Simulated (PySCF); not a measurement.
**ROCCSD(T)/STO-3G run of CH2N (SMILES C=[N])**

What is the energy change on altering one bond length of CH2N at ROCCSD(T)/STO-3G? 

Program for the calculation: PySCF 2.14.0.

9 further runs of the same task are left out: 1 that didn't finish, 8 set aside as unsound or not needed.

## Step 1: The molecule

CH2N has 4 atoms, charge 0, and is taken as a doublet. SMILES: `C=[N]`. Geometry: relaxed at GFN2-xTB.

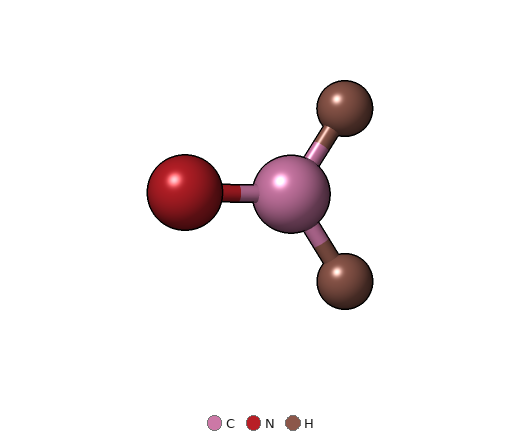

The structure, seen from a chosen angle (carbon pink, nitrogen red, hydrogen brown).

## Step 2: The energy at ROCCSD(T)/STO-3G

Contents of calc.py:

```python
# C=[N]
from pyscf import gto, cc

molecule = gto.M(
    atom='''
C    0.002710   0.001910  -0.000060
N    0.728320   0.589110   0.775720
H   -0.865040   0.458820  -0.492030
H    0.134020  -1.049840  -0.283630
''',
    basis='sto-3g',
    max_memory=1860,
    spin=1,
    verbose=4,
)

myscf = molecule.ROHF()
myscf.conv_tol = 1e-10
myscf.kernel()
if not myscf.converged:
    myscf = myscf.newton().run(myscf.mo_coeff, myscf.mo_occ)

mycc = cc.CCSD(myscf, frozen=2)
mycc.kernel()
e_t = mycc.ccsd_t()
energy = mycc.e_tot + e_t
print('E(%s) = %.9f' % ('CCSD(T)', energy))
```

On the command line:

```sh
$ OMP_NUM_THREADS=1 python calc.py
```

What it wrote:

```text
PySCF version 2.14.0

[INPUT] num. atoms = 4
[INPUT] num. electrons = 15
[INPUT] charge = 0
[INPUT] spin (= nelec alpha-beta = 2S) = 1
[INPUT] symmetry False subgroup None
[INPUT] Mole.unit = angstrom
[INPUT] Symbol           X                Y                Z      unit          X                Y                Z       unit  Magmom
[INPUT]  1 C      0.002710000000   0.001910000000  -0.000060000000 AA    0.005121157798   0.003609376898  -0.000113383567 Bohr   0.0
[INPUT]  2 N      0.728320000000   0.589110000000   0.775720000000 AA    1.376325331043   1.113256557243   1.465898349348 Bohr   0.0
[INPUT]  3 H     -0.865040000000   0.458820000000  -0.492030000000 AA   -1.634688686794   0.867044140473  -0.929801945070 Bohr   0.0
[INPUT]  4 H      0.134020000000  -1.049840000000  -0.283630000000 AA    0.253261095214  -1.983910074613  -0.535983020710 Bohr   0.0

nuclear repulsion = 28.0211444761638
number of shells = 8
number of NR pGTOs = 36
number of NR cGTOs = 12
basis = sto-3g
ecp = {}

******** <class 'pyscf.scf.rohf.ROHF'> ********
method = ROHF
initial guess = minao
damping factor = 0
level_shift factor = 0
DIIS = <class 'pyscf.scf.diis.CDIIS'>
diis_start_cycle = 1
diis_space = 8
diis_damp = 0
SCF conv_tol = 1e-10
SCF conv_tol_grad = None
SCF max_cycles = 50
direct_scf = True
direct_scf_tol = 1e-13
num. doubly occ = 7  num. singly occ = 1
Set gradient conv threshold to 1e-05
init E= -92.3410101460357
  HOMO = -0.0998362365754125  LUMO = 0.179751640527578  gap/eV = 7.60797
cycle= 1 E= -92.1469351774417  delta_E= 0.194  |g|= 0.403  |ddm|= 1.88
  HOMO = 0.0386765024704585  LUMO = 0.332074172233662  gap/eV = 7.98376
cycle= 2 E= -92.1970373653036  delta_E= -0.0501  |g|= 0.299  |ddm|= 0.551
  HOMO = -0.0570966409956137  LUMO = 0.316719727817245  gap/eV = 10.17206
cycle= 3 E= -92.225333957155  delta_E= -0.0283  |g|= 0.0351  |ddm|= 0.277
  HOMO = -0.0642188384992384  LUMO = 0.314031115959698  gap/eV = 10.29271
cycle= 4 E= -92.2263061877572  delta_E= -0.000972  |g|= 0.0072  |ddm|= 0.082
  HOMO = -0.0643741933231781  LUMO = 0.314684098554284  gap/eV = 10.31470
cycle= 5 E= -92.2263449487814  delta_E= -3.88e-05  |g|= 0.00258  |ddm|= 0.0114
  HOMO = -0.0648719191650873  LUMO = 0.314883292674545  gap/eV = 10.33367
cycle= 6 E= -92.2263498929262  delta_E= -4.94e-06  |g|= 0.000524  |ddm|= 0.0061
  HOMO = -0.0651919096482878  LUMO = 0.31469692150393  gap/eV = 10.33730
cycle= 7 E= -92.2263500726169  delta_E= -1.8e-07  |g|= 4.89e-05  |ddm|= 0.000933
  HOMO = -0.0651779786271156  LUMO = 0.314714628464103  gap/eV = 10.33740
cycle= 8 E= -92.2263500759319  delta_E= -3.32e-09  |g|= 4.43e-06  |ddm|= 0.000109
  HOMO = -0.0651784263183577  LUMO = 0.314714431880485  gap/eV = 10.33741
cycle= 9 E= -92.2263500759496  delta_E= -1.77e-11  |g|= 6.14e-07  |ddm|= 8.17e-06
  HOMO = -0.0651782779082373  LUMO = 0.314714558783102  gap/eV = 10.33741
Extra cycle  E= -92.2263500759501  delta_E= -5.68e-13  |g|= 2.57e-07  |ddm|= 1.19e-06
converged SCF energy = -92.2263500759501

WARN: RCCSD method does not support ROHF method. ROHF object is converted to UHF object and UCCSD method is called.

******** <class 'pyscf.cc.uccsd.UCCSD'> ********
CC2 = 0
CCSD nocc = (np.int64(6), np.int64(5)), nmo = (10, 10)
frozen orbitals 2
max_cycle = 50
direct = 0
conv_tol = 1e-07
conv_tol_normt = 1e-06
diis_space = 6
diis_start_cycle = 0
diis_start_energy_diff = 1e+09
Init t2, MP2 energy = -0.0992342222133579
Init E_corr(UCCSD) = -0.100613164538046
cycle = 1  E_corr(UCCSD) = -0.117271196887417  dE = -0.0166580323  norm(t1,t2) = 0.0672369
cycle = 2  E_corr(UCCSD) = -0.12430717284498  dE = -0.00703597596  norm(t1,t2) = 0.0316684
cycle = 3  E_corr(UCCSD) = -0.13064326568305  dE = -0.00633609284  norm(t1,t2) = 0.0191156
cycle = 4  E_corr(UCCSD) = -0.130995045435886  dE = -0.000351779753  norm(t1,t2) = 0.00683886
cycle = 5  E_corr(UCCSD) = -0.13107109998951  dE = -7.60545536e-05  norm(t1,t2) = 0.00332006
cycle = 6  E_corr(UCCSD) = -0.131177270452289  dE = -0.000106170463  norm(t1,t2) = 0.00183591
cycle = 7  E_corr(UCCSD) = -0.131213817308806  dE = -3.65468565e-05  norm(t1,t2) = 0.000782326
cycle = 8  E_corr(UCCSD) = -0.131233261069148  dE = -1.94437603e-05  norm(t1,t2) = 0.000258073
cycle = 9  E_corr(UCCSD) = -0.131235837778554  dE = -2.57670941e-06  norm(t1,t2) = 7.02218e-05
cycle = 10  E_corr(UCCSD) = -0.131234333405764  dE = 1.50437279e-06  norm(t1,t2) = 1.79199e-05
cycle = 11  E_corr(UCCSD) = -0.131233731652376  dE = 6.01753388e-07  norm(t1,t2) = 4.94115e-06
cycle = 12  E_corr(UCCSD) = -0.131233645375187  dE = 8.62771894e-08  norm(t1,t2) = 1.35776e-06
cycle = 13  E_corr(UCCSD) = -0.131233699455229  dE = -5.40800421e-08  norm(t1,t2) = 6.09015e-07
UCCSD converged
E(UCCSD) = -92.35758377540536  E_corr = -0.1312336994552291
UCCSD(T) correction = -0.00112507060250648
E(CCSD(T)) = -92.358708846
```

Run time: 0.99 s. Hardware: 1 thread of Arm Neoverse V1, shared host; peak memory 0.12 GiB.

## Step 3: The distorted shape

Contents of run.py:

```python
from pyscf import gto, scf, cc

mol = gto.M(
    atom=[
    ('C', (-0.360095, -0.291690, -0.387950)),
    ('N', (0.728320, 0.589110, 0.775720)),
    ('H', (-1.227845, 0.165220, -0.879920)),
    ('H', (-0.228785, -1.343440, -0.671520)),
],
    verbose=4,
    basis='sto-3g',
    max_memory=1860,
    spin=1,
)

mf = scf.ROHF(mol)
mf.conv_tol = 1e-10
mf.kernel()
if not mf.converged:
    mf = mf.newton().run(mf.mo_coeff, mf.mo_occ)

mycc = cc.CCSD(mf, frozen=2)
mycc.kernel()
e_t = mycc.ccsd_t()
etot = mycc.e_tot + e_t
print('Final energy', etot)
```

On the command line:

```sh
$ OMP_NUM_THREADS=1 python run.py
```

What it wrote:

```text
PySCF version 2.14.0

[INPUT] num. atoms = 4
[INPUT] num. electrons = 15
[INPUT] charge = 0
[INPUT] spin (= nelec alpha-beta = 2S) = 1
[INPUT] symmetry False subgroup None
[INPUT] Mole.unit = angstrom
[INPUT] Symbol           X                Y                Z      unit          X                Y                Z       unit  Magmom
[INPUT]  1 C     -0.360095000000  -0.291690000000  -0.387950000000 AA   -0.680480928825  -0.551214213274  -0.733119250025 Bohr   0.0
[INPUT]  2 N      0.728320000000   0.589110000000   0.775720000000 AA    1.376325331043   1.113256557243   1.465898349348 Bohr   0.0
[INPUT]  3 H     -1.227845000000   0.165220000000  -0.879920000000 AA   -2.320290773417   0.312220550301  -1.662807811527 Bohr   0.0
[INPUT]  4 H     -0.228785000000  -1.343440000000  -0.671520000000 AA   -0.432340991409  -2.538733664786  -1.268988887168 Bohr   0.0

nuclear repulsion = 21.1382436055855
number of shells = 8
number of NR pGTOs = 36
number of NR cGTOs = 12
basis = sto-3g
ecp = {}

******** <class 'pyscf.scf.rohf.ROHF'> ********
method = ROHF
initial guess = minao
damping factor = 0
level_shift factor = 0
DIIS = <class 'pyscf.scf.diis.CDIIS'>
diis_start_cycle = 1
diis_space = 8
diis_damp = 0
SCF conv_tol = 1e-10
SCF conv_tol_grad = None
SCF max_cycles = 50
direct_scf = True
direct_scf_tol = 1e-13
num. doubly occ = 7  num. singly occ = 1
Set gradient conv threshold to 1e-05
init E= -91.4020344310228
  HOMO = -0.0987050159289896  LUMO = 0.0478716199477168  gap/eV = 3.98855
cycle= 1 E= -91.8927509650573  delta_E= -0.491  |g|= 0.549  |ddm|= 1.76

WARN: HOMO 0.200912592010821 >= LUMO 0.144756452380407

cycle= 2 E= -91.7667358552001  delta_E= 0.126  |g|= 0.807  |ddm|= 1.15
  HOMO = -0.0123232774773759  LUMO = 0.150061727445896  gap/eV = 4.41872
cycle= 3 E= -92.0192122591578  delta_E= -0.252  |g|= 0.0413  |ddm|= 0.729
  HOMO = -0.025769610728098  LUMO = 0.157486718336902  gap/eV = 4.98666
cycle= 4 E= -92.0205449635749  delta_E= -0.00133  |g|= 0.0287  |ddm|= 0.0572
  HOMO = -0.0212683042271522  LUMO = 0.15802499451955  gap/eV = 4.87882
cycle= 5 E= -92.0213550820744  delta_E= -0.00081  |g|= 0.0235  |ddm|= 0.045
  HOMO = -0.0128816719223097  LUMO = 0.159111926069652  gap/eV = 4.68018
cycle= 6 E= -92.0223076917893  delta_E= -0.000953  |g|= 0.0171  |ddm|= 0.0691
  HOMO = 0.0041131093222756  LUMO = 0.165244799281633  gap/eV = 4.38462
cycle= 7 E= -92.0233919406879  delta_E= -0.00108  |g|= 0.00269  |ddm|= 0.183
  HOMO = 0.00341023337748447  LUMO = 0.16317986019673  gap/eV = 4.34755
cycle= 8 E= -92.0233949304895  delta_E= -2.99e-06  |g|= 0.000327  |ddm|= 0.0078
  HOMO = 0.00379377977654194  LUMO = 0.163270549272315  gap/eV = 4.33958
cycle= 9 E= -92.023395407097  delta_E= -4.77e-07  |g|= 6.41e-05  |ddm|= 0.00447
  HOMO = 0.00372404743829879  LUMO = 0.163280793028638  gap/eV = 4.34176
cycle= 10 E= -92.0233954272676  delta_E= -2.02e-08  |g|= 1.93e-05  |ddm|= 0.000796
  HOMO = 0.00373047546939886  LUMO = 0.163291400869227  gap/eV = 4.34187
cycle= 11 E= -92.0233954276122  delta_E= -3.45e-10  |g|= 8.09e-06  |ddm|= 8.02e-05
  HOMO = 0.00372581025855867  LUMO = 0.163287432305606  gap/eV = 4.34189
cycle= 12 E= -92.0233954277744  delta_E= -1.62e-10  |g|= 6.91e-06  |ddm|= 6.06e-05
  HOMO = 0.00373201623945363  LUMO = 0.163291871680879  gap/eV = 4.34184
cycle= 13 E= -92.0233954279169  delta_E= -1.42e-10  |g|= 5.04e-06  |ddm|= 7.49e-05
  HOMO = 0.00372948165769893  LUMO = 0.163289616996116  gap/eV = 4.34185
cycle= 14 E= -92.0233954279887  delta_E= -7.18e-11  |g|= 1.13e-06  |ddm|= 3.87e-05
  HOMO = 0.00372911417917543  LUMO = 0.163289652058156  gap/eV = 4.34186
Extra cycle  E= -92.0233954279906  delta_E= -1.9e-12  |g|= 8.47e-07  |ddm|= 2.05e-06
converged SCF energy = -92.0233954279906

WARN: RCCSD method does not support ROHF method. ROHF object is converted to UHF object and UCCSD method is called.

******** <class 'pyscf.cc.uccsd.UCCSD'> ********
CC2 = 0
CCSD nocc = (np.int64(6), np.int64(5)), nmo = (10, 10)
frozen orbitals 2
max_cycle = 50
direct = 0
conv_tol = 1e-07
conv_tol_normt = 1e-06
diis_space = 6
diis_start_cycle = 0
diis_start_energy_diff = 1e+09
Init t2, MP2 energy = -0.147129923549607
Init E_corr(UCCSD) = -0.147965879027606
cycle = 1  E_corr(UCCSD) = -0.150974080607743  dE = -0.00300820158  norm(t1,t2) = 0.287552
cycle = 2  E_corr(UCCSD) = -0.188642675886025  dE = -0.0376685953  norm(t1,t2) = 0.149443
cycle = 3  E_corr(UCCSD) = -0.191648951185603  dE = -0.0030062753  norm(t1,t2) = 0.142394
cycle = 4  E_corr(UCCSD) = -0.237091193495301  dE = -0.0454422423  norm(t1,t2) = 0.105857
cycle = 5  E_corr(UCCSD) = -0.207582962964199  dE = 0.0295082305  norm(t1,t2) = 0.0615959
cycle = 6  E_corr(UCCSD) = -0.219776113422576  dE = -0.0121931505  norm(t1,t2) = 0.0985986
cycle = 7  E_corr(UCCSD) = -0.240070249699767  dE = -0.0202941363  norm(t1,t2) = 0.0697781
cycle = 8  E_corr(UCCSD) = -0.2378340131171  dE = 0.00223623658  norm(t1,t2) = 0.0166026
cycle = 9  E_corr(UCCSD) = -0.242915465151549  dE = -0.00508145203  norm(t1,t2) = 0.0175898
cycle = 10  E_corr(UCCSD) = -0.243584367735442  dE = -0.000668902584  norm(t1,t2) = 0.00492251
cycle = 11  E_corr(UCCSD) = -0.243270018249486  dE = 0.000314349486  norm(t1,t2) = 0.00487366
cycle = 12  E_corr(UCCSD) = -0.242971850132877  dE = 0.000298168117  norm(t1,t2) = 0.00348646
cycle = 13  E_corr(UCCSD) = -0.242839782061385  dE = 0.000132068071  norm(t1,t2) = 0.00300852
cycle = 14  E_corr(UCCSD) = -0.242927827368686  dE = -8.80453073e-05  norm(t1,t2) = 0.00243618
cycle = 15  E_corr(UCCSD) = -0.243149524871353  dE = -0.000221697503  norm(t1,t2) = 0.00173381
cycle = 16  E_corr(UCCSD) = -0.24330624026919  dE = -0.000156715398  norm(t1,t2) = 0.00109119
cycle = 17  E_corr(UCCSD) = -0.243298076490112  dE = 8.16377908e-06  norm(t1,t2) = 0.000653993
cycle = 18  E_corr(UCCSD) = -0.243264296756265  dE = 3.37797338e-05  norm(t1,t2) = 0.000372905
cycle = 19  E_corr(UCCSD) = -0.243241725545105  dE = 2.25712112e-05  norm(t1,t2) = 0.000158296
cycle = 20  E_corr(UCCSD) = -0.243236447179915  dE = 5.27836519e-06  norm(t1,t2) = 6.65561e-05
cycle = 21  E_corr(UCCSD) = -0.24323684084247  dE = -3.93662555e-07  norm(t1,t2) = 3.41234e-05
cycle = 22  E_corr(UCCSD) = -0.2432386940346  dE = -1.85319213e-06  norm(t1,t2) = 2.03434e-05
cycle = 23  E_corr(UCCSD) = -0.243239594970641  dE = -9.00936041e-07  norm(t1,t2) = 1.64098e-05
cycle = 24  E_corr(UCCSD) = -0.243239360482857  dE = 2.34487784e-07  norm(t1,t2) = 1.5112e-05
cycle = 25  E_corr(UCCSD) = -0.243238545346532  dE = 8.15136325e-07  norm(t1,t2) = 1.39461e-05
cycle = 26  E_corr(UCCSD) = -0.243237041045195  dE = 1.50430134e-06  norm(t1,t2) = 1.16699e-05
cycle = 27  E_corr(UCCSD) = -0.243236849976538  dE = 1.91068658e-07  norm(t1,t2) = 7.67448e-06
cycle = 28  E_corr(UCCSD) = -0.243237129673974  dE = -2.79697436e-07  norm(t1,t2) = 3.67905e-06
cycle = 29  E_corr(UCCSD) = -0.243237297250054  dE = -1.6757608e-07  norm(t1,t2) = 1.7402e-06
cycle = 30  E_corr(UCCSD) = -0.243237330680451  dE = -3.34303975e-08  norm(t1,t2) = 8.30757e-07
UCCSD converged
E(UCCSD) = -92.26663275867104  E_corr = -0.2432373306804514
UCCSD(T) correction = -0.0295827019601398
Final energy -92.29621546063117
```

It took 1.1 s on 1 thread of Arm Neoverse V1, shared host; peak memory 0.12 GiB.

## Step 4: What came out

Level: ROCCSD(T)/STO-3G, 2 core orbitals frozen.

```
                                                         quantity         value
                                        first shape: total energy  -92.35871 Eh
                first shape: dipole moment (Hartree–Fock density)        1.84 D
         first shape: correlation energy (2 core orbitals frozen)    -132.4 mEh
                                      first shape: (T) correction     -1.13 mEh
                   first shape: ⟨S²⟩ of the reference determinant         0.750
                                       first shape: T1 diagnostic         0.022
                                    distorted shape: total energy  -92.29622 Eh
            distorted shape: dipole moment (Hartree–Fock density)        2.67 D
     distorted shape: correlation energy (2 core orbitals frozen)    -272.8 mEh
                                  distorted shape: (T) correction    -29.58 mEh
               distorted shape: ⟨S²⟩ of the reference determinant         0.750
                                   distorted shape: T1 diagnostic         0.158
energy change with the C1–N2 bond stretched from 1.214 to 1.821 Å      1.701 eV
```

What this shows: With the C1–N2 bond stretched from 1.214 to 1.821 Å the energy rises by 1.70 eV (39 kcal/mol). The first shape isn't relaxed at this level, so the change isn't measured from a minimum. The minimal basis adds a large error of its own. The triples (first shape) make up 0.9 % of the correlation energy. The T1 diagnostic (distorted shape) of 0.158 is above the customary mark for such species, so a single reference may not serve. The triples (distorted shape) make up 10.8 % of the correlation energy.
